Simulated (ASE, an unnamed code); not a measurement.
# How settings change the result for random hcp alloy of Hf and Zr (288 atoms), part 2 of 3

One fixed geometry of random hcp alloy of Hf and Zr (288 atoms) is solved on a ladder of settings. A setting counts as converged where the r.m.s. difference of forces stays under 1 % of the r.m.s. force.

unnamed code; Kohn-Sham DFT, PBE, PAW (set soft_2), plane waves.

The cell: 216 Hf and 72 Zr. The host structure and its lattice constant were typed by rule, without a check against the phase diagram. Only the Γ point is sampled, in a cell whose shortest periodic width is 17 Å. No spin–orbit coupling is included.

So far. Step 3 (Functional revPBE): Forces differ from the reference by 5.8 meV/Å r.m.s., 3.4 % of their size; the pressure by +2.0 GPa. Step 4 (Accuracy low): Forces differ from the reference by 0 meV/Å r.m.s., 0 % of their size. The change had no effect here: energy, forces and cycles are those of the reference.

## Step 5: Support functions medium

With localised support functions most steps grow linearly with size, though the diagonalisation grows faster unless the density matrix is cut; this run measures error and cost at this size.

This step: Kohn-Sham DFT, PBE, PAW (set soft_2), localised support functions (medium) (unnamed code).

File input.yaml:

```yaml
crystal:
  lattice:
    - [19.2258, 0.0, 0.0]
    - [-9.6129, 16.65003, 0.0]
    - [0.0, 0.0, 20.3]
  atoms:
    [... the 288 atom lines of step 2 ...]
kpoints:
  mp_grid: { grid: [1, 1, 1] }
hamiltonian:
  xc: pbe
scf:
  occupations: { method: methfessel_paxton, width: 0.15 }
  eigensolver: { kind: { support_functions: { accuracy: medium } } }
  max_iter: 150
output:
  forces: true
  stress: true
  populations: true
  dos:
    method: { smearing: { sigma: 0.15 } }
    de: 0.1
    projected: { site_lists: { Hf: [Hf], Zr: [Zr] } }
  eigenvalues: true
```

The run is started by

```console
> dft run input.yaml --threads 32 --pin off --max-ram 143360MiB --backend cuda --events-out ev --progress --plain --runs-dir out
```

Numbers of over 12 decimals in the logs are rounded to 6 here.

The program printed:

```text
Warning: scf.eigensolver.kind.support_functions: disabling space-group detection — the functions' gradient is summed over unrotated k-points, so no spatial operation reduces the k-mesh or symmetrises the density; time reversal is kept, so that k and −k are solved as one point where they differ and the mesh holds both, and exact exchange and, on two spinor components, a DFT+U term hold to it where the run has them: [...]
settings of this run that can trade accuracy for cost: scf.eigensolver.kind.support_functions [...]
Engine: dft, aarch64-unknown-linux-gnu
Pseudopotentials: kind: paw
Pseudopotential: Hf, paw, valence charge 26, recommended cutoff 420 eV (normal), Hf.paw
Pseudopotential: Zr, paw, valence charge 12, recommended cutoff 420 eV (normal), Zr.paw
[... 5 lines on functional and potentials left out ...]
device memory: the entry about to start is reckoned to put 19.8 GiB on a device that reports 182.5 GiB free
GPU FFT provider: cuFFT
GPU libraries: cuBLAS 13.8.1, cuFFT 12.4.0, cuSOLVER 12.3.2
GPU matrix products: emulated (plane waves: as basis.precision tells), large ones in fixed point in workspaces of 1.00 GiB
Crystal: 288 atoms, lattice volume = 6498.236 Å³
Basis set: ecut = 420 eV, 126949 PW (Γ), exchange–correlation on 270×270×288 points (8 copies of the dense FFT grid, shifted against one another)
Bands: 3888, of which v1, the nominal top of the filled ones, is band 3240 counted from 1 (3239 counted from 0)
Symmetry: 1 space group operations
k-points: 1
[... 5 lines on functional and potentials left out ...]
Initial density: superposition of atomic densities (chi_scale 0.1, normalization cell, long waves kept (reshape's long-wave potential 0.04 eV rms))
Initial wavefunctions: pseudopotential atomic-orbital guess
GPU buffer pool allocated for 2624400 grid points (all kernels)
Functional: x = pbe(κ = 0.804, μ = 0.219515), c = pbe(β = 0.066725)
SCF iter   1: F=—  HF=-3696964.852101 eV  |F-HF|=—  |Δ(HF+E_count)|=         —  Δρ=2.69e-2  dr2=1.44e2  ethr=1.00e-1
preconditioner: auto → Kerker (q_TF=auto, 2.727 Å⁻¹)  [metal: Δε(μ)=0.007 eV  Ē_g=16.481 eV  σ=0.150 eV  W_gap=0.04  n_scr=2254 (ndim 8)  ℏωp=35.4 eV  f_vac=0.000  D(μ)=347.62/eV (n_scr^D=3332)]
SCF iter   2: F=—  HF=-3697060.075035 eV  |F-HF|=—  |Δ(HF+E_count)|=    9.52e1  S|Δr|=    0.00e0  Δρ=2.79e-2  dr2=6.41e1  ethr=2.22e-3
preconditioner: auto → Resta (q_TF=auto, 2.727 Å⁻¹)  ε∞=10.4  [metal: Δε(μ)=0.005 eV  Ē_g=16.301 eV  σ=0.150 eV  W_gap=0.03  n_scr=2254 (ndim 8)  ℏωp=35.4 eV  f_vac=0.000  D(μ)=452.93/eV (n_scr^D=4918)  ε∞_Penn≈5.7]
SCF iter   3: F=—  HF=-3697054.255508 eV  |F-HF|=—  |Δ(HF+E_count)|=    5.82e0  S|Δr|=    0.00e0  Δρ=1.19e-2  dr2=1.13e1  ethr=9.89e-4
[...]
SCF iter  16: F=—  HF=-3697045.045520 eV  |F-HF|=—  |Δ(HF+E_count)|=   1.15e-2  S|Δr|=    0.00e0  Δρ=5.78e-6  dr2=2.38e-6  ethr=2.40e-10
SCF iter  17: F=-3697045.055419 eV  HF=-3697045.055419 eV  |F-HF|=2.88e-7  |Δ(HF+E_count)|=   9.90e-3  S|Δr|=    0.00e0  Δρ=1.98e-6  dr2=3.45e-7  ethr=3.68e-11
SCF 1 converged in 17 iterations: F = -3697045.251166 eV  dr2 = 3.45e-7
[...]
output.dos: on the support functions the solved levels are converged up to 1.457 eV from the Fermi level, so that the curves end at 0.651 eV, below the run's highest bands: a larger scf.n_extra_bands or scf.max_iter (beside forces or a stress its default or more) can extend them
WARN: output.eigenvalues: not made: the band table holds the support functions' own levels, none solved on their whole grid: the solve, or its test for a missing level, did not converge within its steps, or a block of it had no solution. The run goes on to what it still can, and will not end as completed
SCF converged after 17 iterations
Stability not checked: this state was not tested for a lower state beside it, because cold or Methfessel-Paxton smearing, or corrected tetrahedra, fill the levels in a way that the test cannot read (fill_not_monotonic; see scf.lower_state_search)
Free energy (F): -3697045.251166 eV
Harris-Foulkes:  -3697045.251166 eV  (|F-HF|=2.88e-7)
Internal energy: -3697044.626008 eV  (E = F + TS)
E sigma→0 (E₀):  -3697045.094876 eV
Entropy (-TS):   -0.625158 eV (-2.171 meV/atom)
Fermi energy:    18.483394 eV
Step filling:    the computed levels leave a gap of 0.0042 eV = 0.0 smearing widths at the electron count; against every level under it full and every level over it empty, smearing changes F+E_penalty+E_count by -449.101 meV and its σ→0 estimate by -292.811 meV
--- Per-component energies (eV) ---
  E_band       = -3761.505737
  E_kinetic    = 115608.261644
  E_local      = -1265463.530879  (includes V_loc(G=0)·N_el)
  E_nonlocal   = -262933.442988
  E_softening  = -0.022407  (part of E_nonlocal)
  E_grid_corr  = -0.047873  (part of E_nonlocal)
  E_hartree    = 589518.224917
  E_xc         = -76468.781588
  E_vxc        = -71250.470283  (∫ρ·V_xc dr)
  E_paw        = -1709145.375374  (= ΣΔE_a)
  E_vpaw       = 301240.887296  (= ΣTr[D̂ρ^β])
  E_aug_tail   = 0.001512  (compensation charges beyond the density's cutoff)
  E_ewald      = -1088159.787505
  E_smearing   = -0.625158  (= −TS)
  E_closure    = -0.000000  (closes the sum)
  E_support_correction = -0.195747  (second-order, or where that is not computed along the SCF)
  E_support_correction_error = 2.0e-2  (of E_support_correction; not in F)
  Σ components = -3697045.251166   (vs F -3697045.251166, Δ=0.00e0)
--- Forces (eV/Å), atoms counted from 1 ---
[... 288 lines of forces left out ...]
  max |Σ_I F_I| component: 6.82e-2 eV/Å
--- Stress (GPa, compression-positive) ---
        0.653818       0.025287      -0.007388
        0.025287       0.679769       0.001077
       -0.007388       0.001077       1.432828
  P = ⅓ Tr σ = 0.9221 GPa (9.221 kbar)
--- Band table (eV) ---
[... left out ...]
--- Löwdin populations: 288 sites ---
  site symbol       q [e]
[... 288 lines, one an atom, left out ...]
  spilling = 0.003461 (of n_electrons = 6480.000000)
```

Run time: 47 s. Hardware: 1 × NVIDIA GB200 with 32 threads of Arm Neoverse V2, shared host; peak memory 5.9 GiB.

That memory is the host's; the program planned up to 19.8 GiB on the GPU.

The SCF converged, but the analysis asked by output.eigenvalues could not be made, so the program didn't end the run as completed and its numbers are left aside.

## Step 6: Cutoff 600 eV

A higher cutoff tests whether the basis of the reference is converged. It goes from 420 to 600 eV.

This step: Kohn-Sham DFT, PBE, PAW (set soft_2), plane waves (unnamed code).

input.yaml, the sections that differ from step 5:

```yaml
scf:
  occupations: { method: methfessel_paxton, width: 0.15 }
output:
  forces: true
  stress: true
  populations: true
  dos:
    method: { smearing: { sigma: 0.1 } }
    de: 0.1
    projected: { site_lists: { Hf: [Hf], Zr: [Zr] } }
  eigenvalues: true
basis:
  ecutwfc: "600 eV"
# crystal, kpoints, hamiltonian: as in step 5
```

The program printed:

```text
[...]
GPU FFT provider: cuFFT
GPU libraries: cuBLAS 13.8.1, cuFFT 12.4.0, cuSOLVER 12.3.2
[...]
Crystal: 288 atoms, lattice volume = 6498.236 Å³
Basis set: ecut = 600 eV, 216897 PW (Γ), exchange–correlation on 320×320×360 points (8 copies of the dense FFT grid, shifted against one another)
Bands: 3888, of which v1, the nominal top of the filled ones, is band 3240 counted from 1 (3239 counted from 0)
Symmetry: 1 space group operations
[...]
k-points: 1
[...]
GPU buffer pool allocated for 4608000 grid points (all kernels)
[...]
SCF iter   1: F=—  HF=-3697045.284466 eV  |F-HF|=—  |Δ(HF+E_count)|=         —  Δρ=3.81e-3  dr2=5.16e0  ethr=1.77e-3
[...]
SCF iter   9: F=—  HF=-3697045.281925 eV  |F-HF|=—  |Δ(HF+E_count)|=   4.94e-7  S|Δr|=    0.00e0  Δρ=2.63e-6  dr2=7.76e-7  ethr=1.42e-10
SCF iter  10: F=-3697045.281925 eV  HF=-3697045.281925 eV  |F-HF|=8.01e-8  |Δ(HF+E_count)|=   8.75e-8  S|Δr|=    0.00e0  Δρ=1.05e-6  dr2=9.30e-8  ethr=1.54e-12
SCF 1 converged in 10 iterations: F = -3697045.281925 eV  dr2 = 9.30e-8
[...]
SCF converged after 10 iterations
[...]
Free energy (F): -3697045.281925 eV
[...]
Internal energy: -3697044.657120 eV  (E = F + TS)
E sigma→0 (E₀):  -3697045.125724 eV
Entropy (-TS):   -0.624805 eV (-2.169 meV/atom)
Fermi energy:    18.482904 eV
[...]
Σ components = -3697045.281925   (vs F -3697045.281925, Δ=0.00e0)
--- Forces (eV/Å), atoms counted from 1 ---
[... 288 lines of forces left out ...]
  max |Σ_I F_I| component: 1.01e-5 eV/Å
--- Stress (GPa, compression-positive) ---
        0.659576       0.022001      -0.007323
        0.022001       0.681028       0.001262
       -0.007323       0.001262       1.436944
  P = ⅓ Tr σ = 0.9258 GPa (9.258 kbar)
--- Band table (eV) ---
[... left out ...]
--- Löwdin populations: 288 sites ---
  site symbol       q [e]
[... 288 lines, one an atom, left out ...]
  spilling = 0.003463 (of n_electrons = 6480.000000)
```

Wall time 22 s (1 × NVIDIA GB200 with 32 threads); peak memory 9.5 GiB.

That memory is the host's; the program planned up to 74.6 GiB on the GPU.

Forces differ from the reference by 0.10 meV/Å r.m.s., 0.060 % of their size, well within a tolerance of 1 %; the energy by -0.97 meV/atom.

## Step 7: Functional LDA

LDA has no gradient correction and tends to overbind.

This step: Kohn-Sham DFT, LDA, PAW (set soft_2), plane waves (unnamed code).

Edit input.yaml of step 6 so:

```diff
@@ -10,3 +10,3 @@
 hamiltonian:
-  xc: pbe
+  xc: lda
 scf:
@@ -16,3 +16,3 @@
   stress: true
-  populations: true
+  populations: intrinsic
   dos:
@@ -22,3 +22 @@
   eigenvalues: true
-basis:
-  ecutwfc: "600 eV"
```

The program printed:

```text
[...]
GPU FFT provider: cuFFT
GPU libraries: cuBLAS 13.8.1, cuFFT 12.4.0, cuSOLVER 12.3.2
[...]
Crystal: 288 atoms, lattice volume = 6498.236 Å³
Basis set: ecut = 420 eV, 126949 PW (Γ)
Bands: 3888, of which v1, the nominal top of the filled ones, is band 3240 counted from 1 (3239 counted from 0)
Symmetry: 1 space group operations
[...]
k-points: 1
[...]
GPU buffer pool allocated for 2624400 grid points (all kernels)
[...]
SCF iter   1: F=—  HF=-3636563.547225 eV  |F-HF|=—  |Δ(HF+E_count)|=         —  Δρ=5.34e-3  dr2=3.72e0  ethr=1.77e-3
[...]
SCF iter  10: F=—  HF=-3636563.370276 eV  |F-HF|=—  |Δ(HF+E_count)|=   1.92e-7  S|Δr|=    0.00e0  Δρ=1.13e-6  dr2=1.83e-7  ethr=2.07e-11
SCF iter  11: F=-3636563.370276 eV  HF=-3636563.370276 eV  |F-HF|=1.63e-7  |Δ(HF+E_count)|=   2.79e-8  S|Δr|=    0.00e0  Δρ=7.37e-7  dr2=7.75e-8  ethr=1.54e-12
SCF 1 converged in 11 iterations: F = -3636563.370276 eV  dr2 = 7.75e-8
[...]
SCF converged after 11 iterations
[...]
Free energy (F): -3636563.370276 eV
[...]
Internal energy: -3636563.138637 eV  (E = F + TS)
E sigma→0 (E₀):  -3636563.312366 eV
Entropy (-TS):   -0.231639 eV (-0.804 meV/atom)
Fermi energy:    18.160323 eV
[...]
Σ components = -3636563.370276   (vs F -3636563.370276, Δ=0.00e0)
--- Forces (eV/Å), atoms counted from 1 ---
[... 288 lines of forces left out ...]
  max |Σ_I F_I| component: 3.78e-5 eV/Å
--- Stress (GPa, compression-positive) ---
       -7.335679       0.016485      -0.008680
        0.016485      -7.325737       0.005857
       -0.008680       0.005857      -6.746377
  P = ⅓ Tr σ = -7.1359 GPa (-71.359 kbar)
--- Band table (eV) ---
[... left out ...]
--- intrinsic populations: 288 sites ---
  site symbol       q [e]
[... 288 lines, one an atom, left out ...]
  spilling = 0.000000 (of n_electrons = 6480.000000)
```

Elapsed: 16 s, on 1 × NVIDIA GB200 with 32 threads; peak memory 6.2 GiB; 53 s of CPU time.

That memory is the host's; the program planned up to 47.1 GiB on the GPU.

Forces differ from the reference by 27 meV/Å r.m.s., 16 % of their size; the pressure by -8.1 GPa.

## Step 8: Cutoff 300 eV

A lower cutoff means fewer plane waves; the question is what that does to the forces. It goes from 420 to 300 eV.

This step: Kohn-Sham DFT, PBE, PAW (set soft_2), plane waves (unnamed code).

input.yaml, the sections that differ from step 7:

```yaml
hamiltonian:
  xc: pbe
output:
  forces: true
  stress: true
  populations: true
  dos:
    method: { smearing: { sigma: 0.15 } }
    de: 0.1
    projected: { site_lists: { Hf: [Hf], Zr: [Zr] } }
  eigenvalues: true
basis:
  ecutwfc: "300 eV"
# crystal, kpoints, scf: as in step 7
```

The program printed:

```text
Warning: basis.ecutwfc = 300 eV is below the records' recommended 420 eV, and the density's cutoff is lower with it unless basis.ecutrho_ratio is high enough to keep the records' density cutoff: compare with a run at a higher cutoff
[...]
GPU FFT provider: cuFFT
GPU libraries: cuBLAS 13.8.1, cuFFT 12.4.0, cuSOLVER 12.3.2
[...]
Crystal: 288 atoms, lattice volume = 6498.236 Å³
Basis set: ecut = 300 eV, 76605 PW (Γ), exchange–correlation on 240×240×240 points (8 copies of the dense FFT grid, shifted against one another)
Bands: 3888, of which v1, the nominal top of the filled ones, is band 3240 counted from 1 (3239 counted from 0)
Symmetry: 1 space group operations
[...]
k-points: 1
[...]
GPU buffer pool allocated for 1728000 grid points (all kernels)
[...]
SCF iter   1: F=—  HF=-3697028.423248 eV  |F-HF|=—  |Δ(HF+E_count)|=         —  Δρ=4.00e-3  dr2=5.27e0  ethr=1.77e-3
[...]
SCF iter  11: F=-3697025.376560 eV  HF=-3697025.376560 eV  |F-HF|=2.24e-8  |Δ(HF+E_count)|=   1.21e-8  S|Δr|=    0.00e0  Δρ=3.76e-7  dr2=2.07e-8  ethr=1.54e-12
SCF 1 converged in 11 iterations: F = -3697025.376560 eV  dr2 = 2.07e-8
[...]
SCF converged after 11 iterations
[...]
Free energy (F): -3697025.376560 eV
[...]
Internal energy: -3697024.744865 eV  (E = F + TS)
E sigma→0 (E₀):  -3697025.218636 eV
Entropy (-TS):   -0.631695 eV (-2.193 meV/atom)
Fermi energy:    18.472484 eV
[...]
--- Forces (eV/Å), atoms counted from 1 ---
[... 288 lines of forces left out ...]
  max |Σ_I F_I| component: 4.76e-6 eV/Å
--- Stress (GPa, compression-positive) ---
        0.794082       0.022091      -0.007790
        0.022091       0.813117       0.001776
       -0.007790       0.001776       1.532044
  P = ⅓ Tr σ = 1.0464 GPa (10.464 kbar)
--- Band table (eV) ---
[... left out ...]
--- Löwdin populations: 288 sites ---
  site symbol       q [e]
[... 288 lines, one an atom, left out ...]
  spilling = 0.003456 (of n_electrons = 6480.000000)
```

Elapsed: 10 s, on 1 × NVIDIA GB200 with 32 threads; peak memory 4.5 GiB; 33 s of CPU time.

That memory is the host's; the program planned up to 31.3 GiB on the GPU.

The program notes that the cutoff lies under the one recommended for these potentials.

Forces differ from the reference by 3.1 meV/Å r.m.s., 1.8 % of their size, over a tolerance of 1 %; the energy by +68 meV/atom and the pressure by +0.12 GPa. The setting is coarser than the default on purpose.

## Step 9: Dispersion D3(BJ)+ATM

Semilocal functionals miss long-range dispersion, so a term for it is added. Such a term doesn't depend on the density, so the levels stay.

This step: Kohn-Sham DFT, PBE+D3(BJ) with three-body term, PAW (set soft_2), plane waves (unnamed code).

input.yaml, the sections that differ from step 8:

```yaml
hamiltonian:
  xc: pbe
  dispersion: d3bjatm
output:
  forces: true
  stress: true
  populations: true
  dos:
    method: { smearing: { sigma: 0.1 } }
    de: 0.1
    projected: { site_lists: { Hf: [Hf], Zr: [Zr] } }
  eigenvalues: true
# crystal, kpoints, scf: as in step 8
# basis: removed
```

The program printed:

```text
[...]
GPU FFT provider: cuFFT
GPU libraries: cuBLAS 13.8.1, cuFFT 12.4.0, cuSOLVER 12.3.2
[...]
Crystal: 288 atoms, lattice volume = 6498.236 Å³
Basis set: ecut = 420 eV, 126949 PW (Γ), exchange–correlation on 270×270×288 points (8 copies of the dense FFT grid, shifted against one another)
Bands: 3888, of which v1, the nominal top of the filled ones, is band 3240 counted from 1 (3239 counted from 0)
Symmetry: 1 space group operations
[...]
k-points: 1
[...]
GPU buffer pool allocated for 2624400 grid points (all kernels)
[...]
SCF iter   1: F=—  HF=-3697170.224662 eV  |F-HF|=—  |Δ(HF+E_count)|=         —  Δρ=3.77e-3  dr2=5.17e0  ethr=1.77e-3
[...]
SCF iter  11: F=—  HF=-3697170.202993 eV  |F-HF|=—  |Δ(HF+E_count)|=   3.86e-8  S|Δr|=    0.00e0  Δρ=8.84e-7  dr2=1.20e-7  ethr=1.54e-12
SCF iter  12: F=-3697170.202992 eV  HF=-3697170.202992 eV  |F-HF|=1.40e-9  |Δ(HF+E_count)|=   7.59e-8  S|Δr|=    0.00e0  Δρ=2.50e-7  dr2=5.60e-9  ethr=1.54e-12
SCF 1 converged in 12 iterations: F = -3697170.202992 eV  dr2 = 5.60e-9
[...]
SCF converged after 12 iterations
[...]
Free energy (F): -3697170.202992 eV
[...]
Internal energy: -3697169.579997 eV  (E = F + TS)
E sigma→0 (E₀):  -3697170.047243 eV
Entropy (-TS):   -0.622996 eV (-2.163 meV/atom)
Fermi energy:    18.483405 eV
[...]
Σ components = -3697170.202992   (vs F -3697170.202992, Δ=0.00e0)
--- Forces (eV/Å), atoms counted from 1 ---
[... 288 lines of forces left out ...]
  max |Σ_I F_I| component: 2.56e-6 eV/Å
--- Stress (GPa, compression-positive) ---
       -2.313218       0.021893      -0.007469
        0.021893      -2.292078       0.001481
       -0.007469       0.001481      -1.548706
  P = ⅓ Tr σ = -2.0513 GPa (-20.513 kbar)
--- Band table (eV) ---
[... left out ...]
--- Löwdin populations: 288 sites ---
  site symbol       q [e]
[... 288 lines, one an atom, left out ...]
  spilling = 0.003459 (of n_electrons = 6480.000000)
```

Elapsed: 17 s, on 1 × NVIDIA GB200 with 32 threads; peak memory 6.3 GiB; 58 s of CPU time.

That memory is the host's; the program planned up to 47 GiB on the GPU.

Forces differ from the reference by 2.0 meV/Å r.m.s., 1.2 % of their size; the pressure by -3.0 GPa.

Runs without a result: support functions medium (not converged).

## Step 10: All settings compared

Differences are against the plane-wave reference (Kohn-Sham DFT, PBE, PAW (set soft_2), plane waves), whose r.m.s. force component is 0.170 eV/Å. Energies are set beside the reference only for runs with its functional, potentials and electron count. The program adds a Pulay correction for the finite basis to its stress, so pressure follows the cutoff otherwise than in a code without one. Times are for 1 × NVIDIA GB200 with 32 threads of Arm Neoverse V2, shared host. The reference's time includes grids, which some other runs skip.

```csv
run,"Δ force, r.m.s. (meV/Å)",share of r.m.s. force (%),Δ energy (meV/atom),Δ pressure (GPa),cycles,time,host memory (GiB),planned on the GPU (GiB)
reference,-,-,-,-,12,21 s,6.2,47
functional revPBE,5.82,3.42,-,1.99,11,15 s,6.4,47
accuracy low,0,0,0,0,12,17 s,6.4,47
cutoff 600 eV,0.103,0.0604,-0.970,-0.0051,10,22 s,9.5,75
functional LDA,27.2,16.0,-,-8.07,11,16 s,6.2,47
cutoff 300 eV,3.14,1.85,68.1,0.116,11,10 s,4.5,31
dispersion D3(BJ)+ATM,2.02,1.19,-,-2.98,12,17 s,6.3,47
```

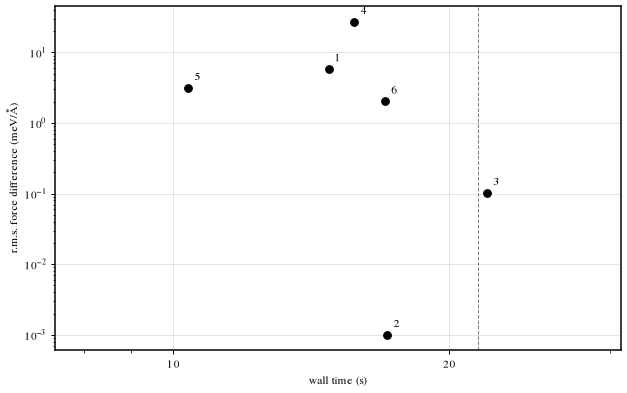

Force difference from the reference against wall time; the dashed line marks the reference's time. Points: 1 functional revPBE; 2 accuracy low; 3 cutoff 600 eV; 4 functional LDA; 5 cutoff 300 eV; 6 dispersion D3(BJ)+ATM.

(Part 2 of 3 ends here.)

[Logs are printed without paths, hosts, clocks, repeated set-up lines and the standing remarks that a program may print on its own settings, such as how far it seeks lower states.]

[Hosts, paths, dates, database ids (printed as entryN), source tags and the programs' standing remarks are cut or masked in the printed files.]
